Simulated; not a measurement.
# HfPH4Cl2OF: geometry relaxation (part 1 of 2)

The run: geometry relaxation of HfPH4Cl2OF. Method and program: RKS BHLYP-D4/def2-SVP.

The input holds or restrains some coordinates. It belongs to a series of runs on one base structure; here: pulled along the bonds that form and break, towards end A.

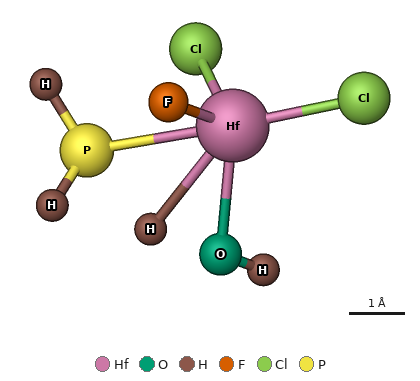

*The structure as given in the input (ball-and-stick view, seen at a tilt). Sticks mark near contacts.*

Bond lengths as drawn: Cl–Hf 2.52 Å, F–Hf 1.98 Å, Hf–O 2.42 Å, Hf–P 2.87 Å, H–Hf 2.57 Å, H–O 1.01 Å and H–P 1.42 Å.

**Summary**

| quantity | value |
| --- | --- |
| outcome | converged under the restraints of the input |
| total energy | −40458.9547 eV |
| mean-field energy | −40458.5603 eV |
| largest force (length of the vector) at the end, held atoms and coordinates included | 2.197 eV/Å |
| hardware | 4 threads of Arm Neoverse V1, 24 GiB of memory available, shared host |
| wall time | 61 s (CPU time 3.8 min) |
| peak memory | 0.38 GiB |

**The input**
```yaml
crystal:
  periodic: [false, false, false]
  atoms:
    - { symbol: Hf, position_ang: [0.0, 0.0, 0.0] }
    - { symbol: O, position_ang: [0.0, 0.0, 2.42] }
    - { symbol: H, position_ang: [-0.9095, -0.2814, 2.7571] }
    - { symbol: F, position_ang: [1.8671, 0.0, -0.6593] }
    - { symbol: Cl, position_ang: [-1.1869, 2.0563, -0.8392] }
    - { symbol: Cl, position_ang: [-1.1869, -2.0563, -0.8392] }
    - { symbol: P, position_ang: [1.0759, 2.5021, 0.905] }
    - { symbol: H, position_ang: [2.188, 2.2604, 1.7542] }
    - { symbol: H, position_ang: [1.4935, 3.2708, -0.2136] }
    - { symbol: H, position_ang: [0.5422, 1.2609, 2.1706] }
basis:
  gaussian: { orbitals: def2-SVP }
hamiltonian:
  xc: { name: BHLYP }
  dispersion: d4
relax:
  f_tol: 0.15
  max_steps: 25
  restrain:
    - { distance: [0, 6], at: 3.77, k: 30.0 }
    - { distance: [9, 1], at: 2.21, k: 30.0 }
    - { distance: [0, 1], at: 2.07, k: 30.0 }
    - { distance: [9, 6], at: 1.42, k: 30.0 }
output:
  orbitals: {}
```

Command:
```bash
dft run input.yaml --threads 4 --pin off --max-ram 5120MiB --backend cpu --events-out ev --progress --plain --runs-dir out
```

**The program's output**
```
The last accepted step is kept in [file] (removed where the run ends without a failure and the disk answers)
Engine: dft, aarch64-unknown-linux-gnu
Functional definition: BHLYP
  parameter a = 0.5
  exchange = (1 - a)*b88_x + a*exact_x
  correlation = lyp_c
1361 factors; integrals over basis functions are off by at most 3.6e-4 eV
mean field evaluation 1: about -40445.9926 eV, gradient 5.8e1 eV
mean field evaluation 2: about -40422.2109 eV, gradient 1.3e2 eV
mean field evaluation 4: about -40453.3777 eV, gradient 5.8e0 eV
mean field evaluation 8: about -40453.5425 eV, gradient 1.4e-1 eV
mean field evaluation 16: about -40453.5426 eV, gradient 3.9e-4 eV
mean field -40453.54262150 eV, -1486.6402709440 hartree, gradient 8.5e-5 eV, S^2 0.000000; 0 other end points of the search recorded, 0 dependent functions left out
the calculation of the forces begins
reference -40453.54285573 eV, -1486.6402795520 hartree; 41, 41 occupied and 93, 93 virtual orbitals, 1361 factors
relax step   1: F+E_penalty+E_count = -40453.96404135 eV  Δ(F+E_penalty+E_count) = +0.000e0 eV  max|allowed force component| = 2.966e0 eV/Å  E_restraint = 26.73951410 eV  max|allowed force component, restraints' pulls added| = 2.937e1 eV/Å  Δτ_max = 0.0000 Å  (33 SCF iters, accepted)
  distance Hf 0 - P 6 = 2.8700 Å
  distance H 9 - O 1 = 1.3950 Å
  distance Hf 0 - O 1 = 2.4200 Å
  distance H 9 - P 6 = 1.8513 Å
these checks for a lower state are left out or cut short: starts, cluster_reference, orbital_swaps, neighbouring_geometries, increment
1361 factors; integrals over basis functions are off by at most 3.8e-4 eV
mean field -40453.81260751 eV, -1486.6501927468 hartree, gradient 2.2e-5 eV, S^2 0.000000; 0 other end points of the search recorded, 0 dependent functions left out
[... from here on the field's lines of each further geometry are left out, up to the last ...]
relax step   2: F+E_penalty+E_count = -40454.22958646 eV  Δ(F+E_penalty+E_count) = -2.655e-1 eV  max|allowed force component| = 3.470e0 eV/Å  E_restraint = 11.33055824 eV  max|allowed force component, restraints' pulls added| = 2.047e1 eV/Å  Δτ_max = 0.1949 Å  (43 SCF iters, accepted)
relax step   3: F+E_penalty+E_count = -40455.42020192 eV  Δ(F+E_penalty+E_count) = -1.191e0 eV  max|allowed force component| = 3.814e0 eV/Å  E_restraint = 3.03253313 eV  max|allowed force component, restraints' pulls added| = 9.138e0 eV/Å  Δτ_max = 0.1949 Å  (40 SCF iters, accepted)
relax step   4: F+E_penalty+E_count = -40456.96179891 eV  Δ(F+E_penalty+E_count) = -1.542e0 eV  max|allowed force component| = 3.385e0 eV/Å  E_restraint = 0.44155580 eV  max|allowed force component, restraints' pulls added| = 4.432e0 eV/Å  Δτ_max = 0.1949 Å  (39 SCF iters, accepted)
relax step   5: F+E_penalty+E_count = -40458.46557089 eV  Δ(F+E_penalty+E_count) = -1.504e0 eV  max|allowed force component| = 1.859e0 eV/Å  E_restraint = 0.10243709 eV  max|allowed force component, restraints' pulls added| = 2.594e0 eV/Å  Δτ_max = 0.1981 Å  (36 SCF iters, accepted)
relax step   6: F+E_penalty+E_count = -40458.81436546 eV  Δ(F+E_penalty+E_count) = -3.488e-1 eV  max|allowed force component| = 1.897e0 eV/Å  E_restraint = 0.07111391 eV  max|allowed force component, restraints' pulls added| = 1.465e0 eV/Å  Δτ_max = 0.1958 Å  (32 SCF iters, accepted)
relax step   7: F+E_penalty+E_count = -40458.89562884 eV  Δ(F+E_penalty+E_count) = -8.126e-2 eV  max|allowed force component| = 2.282e0 eV/Å  E_restraint = 0.07309833 eV  max|allowed force component, restraints' pulls added| = 7.295e-1 eV/Å  Δτ_max = 0.1099 Å  (32 SCF iters, accepted)
relax step   8: F+E_penalty+E_count = -40458.91535798 eV  Δ(F+E_penalty+E_count) = -1.973e-2 eV  max|allowed force component| = 2.829e0 eV/Å  E_restraint = 0.08110825 eV  max|allowed force component, restraints' pulls added| = 7.563e-1 eV/Å  Δτ_max = 0.0790 Å  (31 SCF iters, accepted)
relax step   9: F+E_penalty+E_count = -40458.92650606 eV  Δ(F+E_penalty+E_count) = -1.115e-2 eV  max|allowed force component| = 2.649e0 eV/Å  E_restraint = 0.08111718 eV  max|allowed force component, restraints' pulls added| = 5.642e-1 eV/Å  Δτ_max = 0.0621 Å  (33 SCF iters, accepted)
relax step  10: F+E_penalty+E_count = -40458.92839553 eV  Δ(F+E_penalty+E_count) = -1.889e-3 eV  max|allowed force component| = 2.709e0 eV/Å  E_restraint = 0.08157806 eV  max|allowed force component, restraints' pulls added| = 6.165e-1 eV/Å  Δτ_max = 0.0193 Å  (34 SCF iters, accepted)
relax step  11: F+E_penalty+E_count = -40458.86983283 eV  Δ(F+E_penalty+E_count) = +5.856e-2 eV  max|allowed force component| = 2.151e0 eV/Å  E_restraint = 0.08228693 eV  max|allowed force component, restraints' pulls added| = 2.151e0 eV/Å  Δτ_max = 0.1945 Å  (32 SCF iters, rejected (line search))
relax step  12: F+E_penalty+E_count = -40458.94481558 eV  Δ(F+E_penalty+E_count) = -1.642e-2 eV  max|allowed force component| = 2.242e0 eV/Å  E_restraint = 0.08199466 eV  max|allowed force component, restraints' pulls added| = 1.016e-1 eV/Å  Δτ_max = 0.0943 Å  (31 SCF iters, accepted)
relax step  13: F+E_penalty+E_count = -40458.94124771 eV  Δ(F+E_penalty+E_count) = +3.568e-3 eV  max|allowed force component| = 2.126e0 eV/Å  E_restraint = 0.08211890 eV  max|allowed force component, restraints' pulls added| = 7.746e-1 eV/Å  Δτ_max = 0.0997 Å  (31 SCF iters, rejected (line search))
relax step  14: F+E_penalty+E_count = -40458.94871267 eV  Δ(F+E_penalty+E_count) = -3.897e-3 eV  max|allowed force component| = 2.170e0 eV/Å  E_restraint = 0.08194914 eV  max|allowed force component, restraints' pulls added| = 7.324e-2 eV/Å  Δτ_max = 0.0485 Å  (34 SCF iters, accepted)
relax step  15: F+E_penalty+E_count = -40458.95175976 eV  Δ(F+E_penalty+E_count) = -3.047e-3 eV  max|allowed force component| = 2.145e0 eV/Å  E_restraint = 0.08245229 eV  max|allowed force component, restraints' pulls added| = 9.773e-2 eV/Å  Δτ_max = 0.0488 Å  (34 SCF iters, accepted)
the calculation of the forces begins
reference -40458.56030398 eV, -1486.8246673739 hartree; 41, 41 occupied and 93, 93 virtual orbitals, 1361 factors
relax step  16: F+E_penalty+E_count = -40458.95449830 eV  Δ(F+E_penalty+E_count) = -2.739e-3 eV  max|allowed force component| = 2.162e0 eV/Å  E_restraint = 0.08246096 eV  max|allowed force component, restraints' pulls added| = 1.243e-1 eV/Å  Δτ_max = 0.0713 Å  (34 SCF iters, accepted)
```

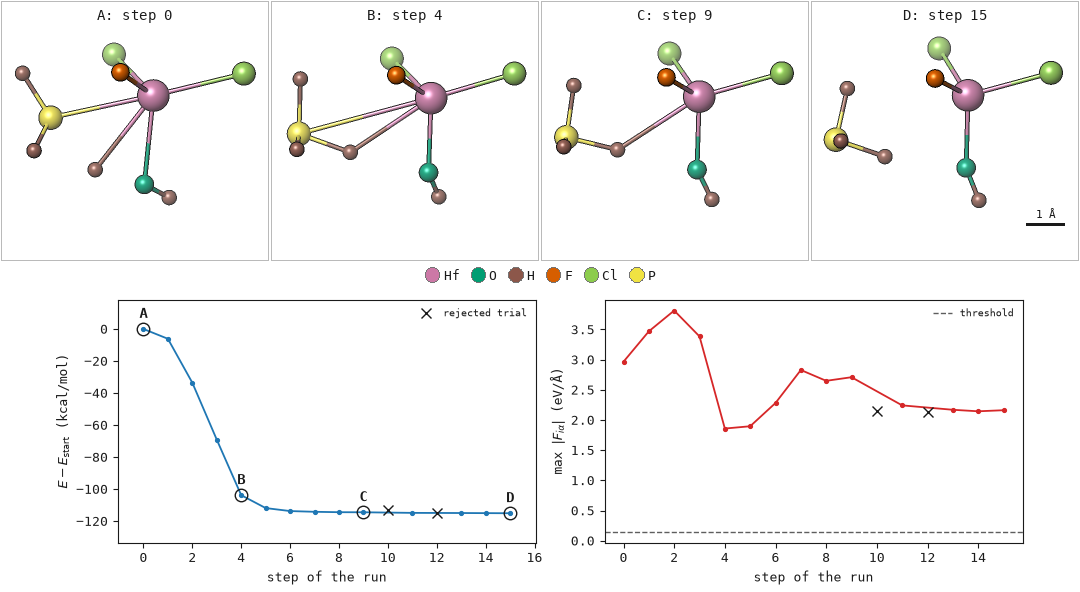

*Frames of the restrained relaxation (ball-and-stick view, seen on its broad side) above the curves, on which the letters mark them (the first geometry is step 0 here and step 1 in the log).*

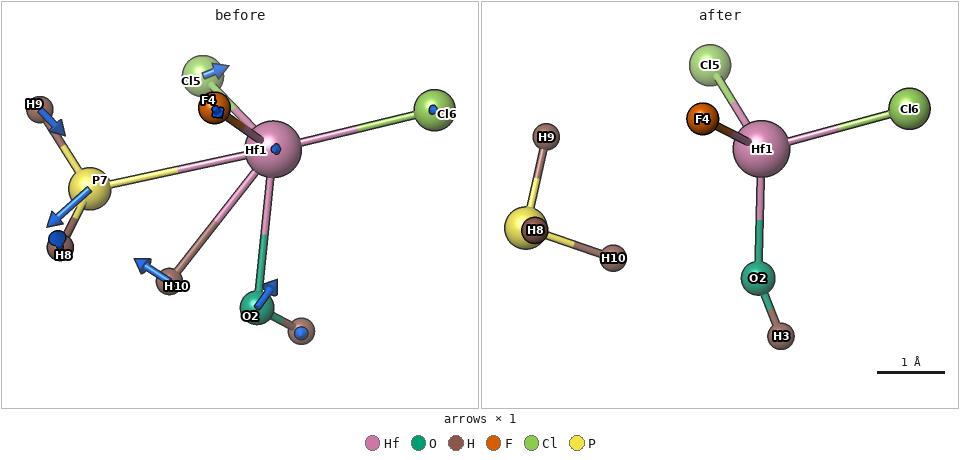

*Before (left) and after (right) the restrained relaxation, at one scale (ball-and-stick view, seen on its broad side). The blue arrows give the displacements, at true length.*

After 15 geometry steps the energy has fallen by 115.1 kcal/mol. Largest force component: 3 eV/Å at the start, 2.2 eV/Å at the end. The line search rejected the trial steps at points 10, 12 (counted from 0) and went back. P7 moves most after the best rigid fit: 0.90 Å. Largest moves by element: P 0.90 Å, H 0.70 Å, O 0.63 Å, Cl 0.45 Å, F 0.26 Å, Hf 0.17 Å. Among the contacts that change: Hf1–P7 2.870 → 3.773 Å, P7–H10 1.851 → 1.422 Å, Hf1–O2 2.420 → 1.996 Å, Hf1–H10 2.568 → 2.830 Å. New bonds form: P7–H10 (1.85 → 1.42 Å). Bonds break: Hf1–P7 (2.87 → 3.77 Å). Among the angles that change: Hf1–O2–H3 109.5° → 157.0°, H8–P7–H9 109.4° → 94.4°, F4–Hf1–Cl6 109.5° → 106.0°. (Atoms are counted from 1 in the order of the input.)

```
  distance Hf 0 - P 6 = 3.7726 Å
  distance H 9 - O 1 = 2.2187 Å
  distance Hf 0 - O 1 = 1.9964 Å
  distance H 9 - P 6 = 1.4215 Å
1361 factors; integrals over basis functions are off by at most 4.7e-4 eV
mean field -40458.56007041 eV, -1486.8246587906 hartree, gradient 2.7e-5 eV, S^2 0.000000; 1 other end points of the search recorded, 0 dependent functions left out
the calculation of the forces begins
reference -40458.56030398 eV, -1486.8246673739 hartree; 41, 41 occupied and 93, 93 virtual orbitals, 1361 factors
Total energy: -40458.95473186 eV, -1486.8391623314 hartree
Atom 0 at    -0.144064    -0.063895    -0.004094 Å, force    -0.384088    -0.042911     2.162254 eV/Å
Atom 1 at    -0.434596    -0.057700     1.971067 Å, force     0.206792    -0.245239    -2.135871 eV/Å
Atom 2 at    -0.697976    -0.400841     2.817799 Å, force     0.011993     0.031231    -0.050872 eV/Å
Atom 3 at     1.697682    -0.046072    -0.470015 Å, force    -0.002722    -0.004120    -0.001598 eV/Å
Atom 4 at    -1.344847     1.656137    -1.075390 Å, force     0.017637    -0.002282     0.000324 eV/Å
Atom 5 at    -1.001338    -2.077232    -0.843116 Å, force     0.020075    -0.000009     0.004465 eV/Å
Atom 6 at     1.443346     2.987961     1.544617 Å, force     0.112254    -0.028335    -0.048682 eV/Å
Atom 7 at     2.600373     2.166084     1.480288 Å, force    -0.089537     0.059848    -0.006502 eV/Å
Atom 8 at     1.191705     2.931270     0.148374 Å, force    -0.004355     0.006660     0.094441 eV/Å
Atom 9 at     0.573116     1.917086     1.886069 Å, force     0.111951     0.225157    -0.017957 eV/Å
Dipole moment:    -0.021143    -0.142570     0.463431 e Å
```

**Trajectory as extended XYZ (Å, eV, eV/Å), 16 frames, from step=1 to step=16**
```
10
Properties=species:S:1:pos:R:3:forces:R:3 step=1 energy=-40453.96404
Hf    0.0000    0.0000    0.0000    2.2004   2.2756   0.6069
O     0.0000    0.0000    2.4200   -0.5897   0.7036  -2.9664
H    -0.9095   -0.2814    2.7571    2.0137   1.3343  -0.2727
F     1.8671    0.0000   -0.6593   -2.4777  -1.0567   0.2912
Cl   -1.1869    2.0563   -0.8392    0.0090  -2.1012  -0.0172
Cl   -1.1869   -2.0563   -0.8392    0.7717   1.4419   0.7303
P     1.0759    2.5021    0.9050   -0.1431  -1.0677   2.3149
H     2.1880    2.2604    1.7542    0.7419   0.4220  -0.8785
H     1.4935    3.2708   -0.2136   -0.1046  -0.5509   0.4453
H     0.5422    1.2609    2.1706   -2.4216  -1.4009  -0.2538
10
Properties=species:S:1:pos:R:3:forces:R:3 step=2 energy=-40454.22959
Hf   -0.0475   -0.1464    0.0198    2.3873   3.4698   1.9028
O    -0.0416   -0.1085    2.3202   -1.2737  -0.3084  -3.0218
H    -0.9076   -0.2755    2.7618    1.2507   0.2585  -0.4083
F     1.8319   -0.0149   -0.6540   -2.7618  -1.0001   0.6324
Cl   -1.1837    2.0256   -0.8365    0.4252  -2.4477   0.4834
Cl   -1.1829   -2.0486   -0.8338    0.2657   0.4659   0.2539
P     1.1121    2.6268    1.0375   -0.7365   0.0754   2.6603
H     2.2166    2.2633    1.7585    1.7963   0.5463  -0.3482
H     1.4920    3.2632   -0.2022   -0.3034  -1.5017   0.4949
H     0.5941    1.4277    2.0841   -1.0499   0.4421  -2.6494
```
